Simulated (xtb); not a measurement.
**C2H3FSSi (SMILES F[SiH]1CC1=S): GFN2-xTB**

We compute a structure relaxation of C2H3FSSi. 

The calculation is run with xtb 6.7.1 later snapshot.

4 further runs of the same task are left out: 4 set aside as unsound or not needed.

**1. The system as given**

C2H3FSSi: 8 atoms, total charge 0, spin state singlet. SMILES: `F[SiH]1CC1=S`. All atoms were displaced at random from a relaxed shape. The run starts from this shape.

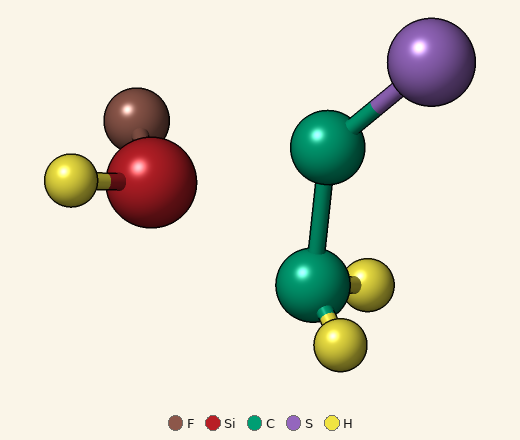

The structure, seen from a chosen angle (fluorine brown, silicon red, carbon teal, sulfur purple, hydrogen yellow).

**2. A geometry optimisation at GFN2-xTB**

File start.xyz:

```xyz
8
C2H3FSSi
F     -1.66090000     0.48270000     1.51607000
Si    -0.35692000     0.79753000     1.01287000
C      0.63804000    -0.85418000     0.13660000
C     -0.19724000     0.03977000    -0.95594000
S     -0.41570000     0.14649000    -2.64483000
H      0.16928000     1.94294000     1.14821000
H      0.07756000    -1.80914000     0.20747000
H      1.50324000    -1.03259000    -0.09855000
```

The run is started by

```bash
$ xtb start.xyz --gfn 2 -o crude --parallel 1 > out.txt
```

The log of the run:

```text
* xtb version 6.7.1
[...]
          :  # basis functions                  35          :
[...]
          :  # electrons                        28          :
[...]
          :  Hamiltonian                  GFN2-xTB          :
[...]
          :  net charge                          0          :
          :  unpaired electrons                  0          :
[...]
   *** convergence criteria satisfied after 14 iterations ***
[...]
   *** GEOMETRY OPTIMIZATION CONVERGED AFTER 5 ITERATIONS ***
[...]
   *** convergence criteria satisfied after 3 iterations ***
[...]
         ::                     SUMMARY                     ::
         :::::::::::::::::::::::::::::::::::::::::::::::::::::
         :: total energy             -15.476920900131 Eh    ::
         :: gradient norm              0.009143704771 Eh/a0 ::
         :: HOMO-LUMO gap              1.027756353946 eV    ::
         ::.................................................::
         :: SCC energy               -15.607818361224 Eh    ::
         :: -> isotropic ES            0.028616971968 Eh    ::
         :: -> anisotropic ES         -0.000069732876 Eh    ::
         :: -> anisotropic XC          0.006545157873 Eh    ::
         :: -> dispersion             -0.005181706365 Eh    ::
         :: repulsion energy           0.130897461093 Eh    ::
         :: add. restraining           0.000000000000 Eh    ::
         :: total charge               0.000000000000 e     ::
         :::::::::::::::::::::::::::::::::::::::::::::::::::::
[...]
        14        2.0000           -0.3468220              -9.4375 (HOMO)
        15                         -0.3090527              -8.4098 (LUMO)
[...]
     #   Z          covCN         q      C6AA      α(0)
     1   9          0.705    -0.238    11.644     4.029
     2  14          3.387     0.514   107.737    20.503
     3   6          3.711    -0.167    23.902     6.987
     4   6          2.831    -0.005    28.129     8.691
     5  16          0.990    -0.209   147.999    20.576
     6   1          0.924    -0.025     3.528     2.937
     7   1          0.925     0.075     2.033     2.229
     8   1          0.925     0.055     2.258     2.350
[...]
molecular dipole:
                 x           y           z       tot (Debye)
 q only:        0.507       0.318       0.986
   full:        0.627       0.260       1.089       3.261
molecular quadrupole (traceless):
[...]
          | TOTAL ENERGY              -15.476920900131 Eh   |
          | GRADIENT NORM               0.009143704771 Eh/α |
          | HOMO-LUMO GAP               1.027756353946 eV   |
           -------------------------------------------------
[...]
```

Standard error:

```text
normal termination of xtb
```

It also wrote xtbopt.xyz:

```text
8
 energy: -15.476920900131 gnorm: 0.009143704771 xtb: 6.7.1
F           -1.66219574674440        0.38342782402106        1.65627186298832
Si          -0.36950568773821        0.73758266173896        0.77586906089022
C            0.48729432592528       -0.79616618861990        0.05913451436802
C           -0.22988627161509        0.03882079472436       -0.96166624587867
S           -0.30306170768075        0.09687109146622       -2.56711553515168
H            0.26507617032685        1.95897139397658        1.19475169170956
H            0.01794772390777       -1.75749606747359        0.25793113233191
H            1.55169119361855       -0.94849150983370       -0.09327648125769
```

Wall time 0.056 s (1 thread of Arm Neoverse V1, shared host).

Steps, from the record of the run:

```csv
step,energy from the first frame kept (eV)
0,0.0000
1,-2.5435
2,-3.0635
3,-3.1105
4,-3.1211
```

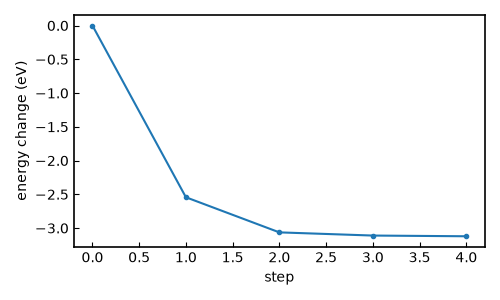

Energy along the run.

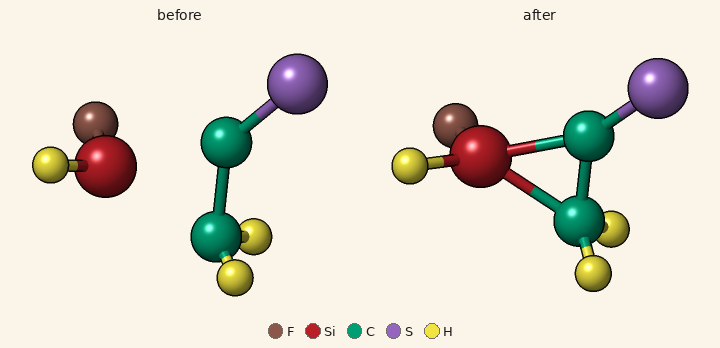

Before and after, at one scale.

After the run. Bond lengths: F1–Si2 1.604 Å, Si2–C3 1.897 Å, Si2–C4 1.878 Å, C3–C4 1.501 Å, C4–S5 1.608 Å, Si2–H6 1.439 Å, C3–H7 1.088 Å, C3–H8 1.086 Å. Some angles: F1–Si2–C3 113.1°, F1–Si2–C4 119.1°, C3–Si2–C4 46.9°, Si2–C3–C4 65.9°, Si2–C4–C3 67.3°, Si2–C4–S5 155.1°, C3–C4–S5 136.1°, F1–Si2–H6 112.5°, C3–Si2–H6 126.7°, C4–Si2–H6 123.5°.

**3. Outcome**

At GFN2-xTB:

| quantity | value |
| --- | --- |
| total energy at the end | -15.47692 Eh |
| dipole moment | 3.26 D |
| HOMO energy | -9.44 eV |
| LUMO energy | -8.41 eV |
| HOMO–LUMO gap | 1.03 eV |
| dispersion energy | -13.60 kJ/mol |
| mean polarisability (D4 model) | 68.3 bohr³ |

At the final geometry: Bond lengths: F1–Si2 1.604 Å, Si2–C3 1.897 Å, Si2–C4 1.878 Å, C3–C4 1.501 Å, C4–S5 1.608 Å, Si2–H6 1.439 Å, C3–H7 1.088 Å, C3–H8 1.086 Å. Some angles: F1–Si2–C3 113.1°, F1–Si2–C4 119.1°, C3–Si2–C4 46.9°, Si2–C3–C4 65.9°, Si2–C4–C3 67.3°, Si2–C4–S5 155.1°, C3–C4–S5 136.1°, F1–Si2–H6 112.5°, C3–Si2–H6 126.7°, C4–Si2–H6 123.5°. The optimisation took 5 steps and changed the energy by -3.121 eV.
